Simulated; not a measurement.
## Electronic structure of Al in real space

```
CELL_PARAMETERS angstrom
4.49160 0.00000 0.00000
-2.24580 3.88984 0.00000
0.00000 0.00000 2.72260
ATOMIC_POSITIONS crystal
Al 0.33333 0.66667 0.00000
Al 0.66667 0.33333 0.00000
```

Space group P6/mmm; a generated structure, not necessarily the stable one; computed pressure about 2 GPa in this cell.

Computed with Kohn-Sham DFT of a periodic cell, HSE03, built-in PAW.

In a PAW calculation such maps are meaningful between the atoms, not at the nuclei.

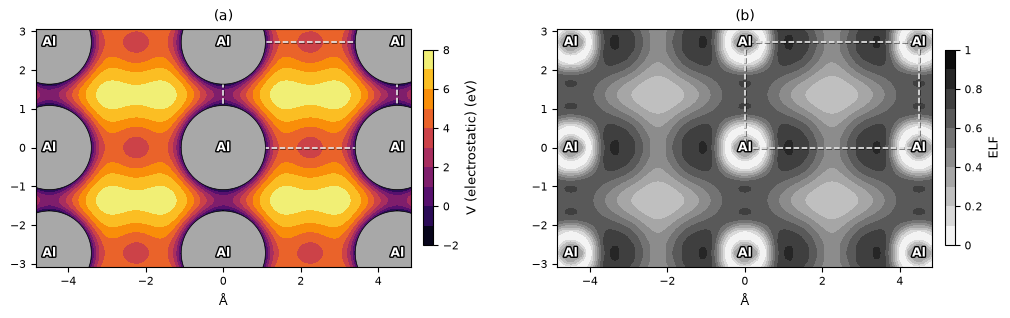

Figure 1. (a) electrostatic potential energy of an electron; (b) ELF on the (100) plane of the conventional cell. Grey discs cover the atomic cores in the potential map.

Question: Read the bonding off the picture.

Answer: Atoms in the plane: Al. Al–Al (2.72 Å): the ELF peaks at about 0.70 between the atoms. Outside the cores the potential energy rises away from the atoms and is highest about 2.0 Å from the nearest atoms; its zero is arbitrary.

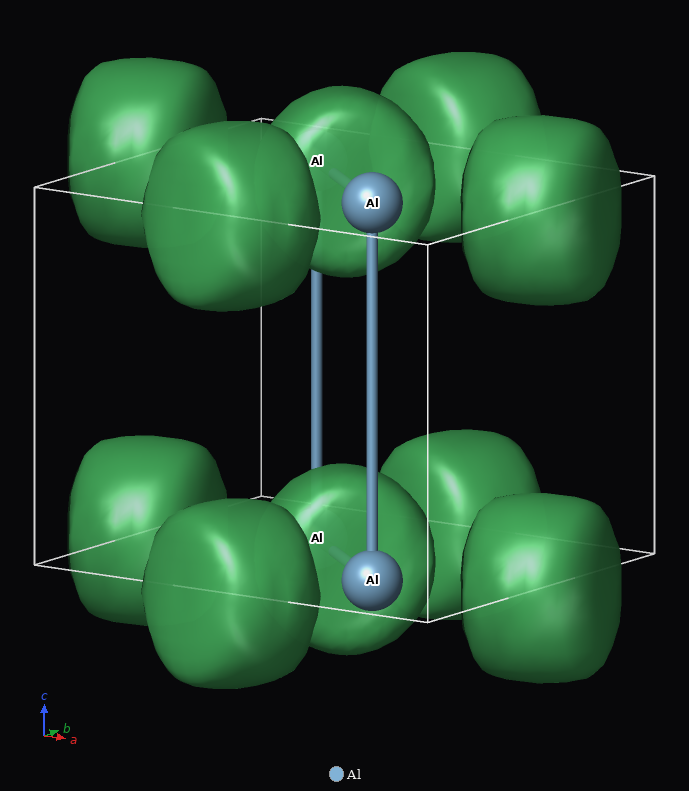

Figure 2. Isosurface of the electron localisation function at 0.8 (green), seen slightly off an axis. Core shells and regions of very low density are left out. Sticks mark near contacts.

Question: Where are the electrons localised?

Answer: The surface consists of three regions between bonded Al–Al atoms, counted in one cell of 2 atoms. Any copies at cell faces, edges or corners count once.


Al–Al (2.59 Å): the ELF peaks at about 0.95 between the atoms.

Question: Does the calculation give a band gap?

Answer: It is gapless in this calculation (a metal or semimetal).

Run time: the HSE03 band structure behind this (2 atoms in its input) took 39 s of wall time on one NVIDIA H100 GPU, with 2 threads of AMD EPYC 7R13 (Zen 3). The host was shared, and the program was a development build.
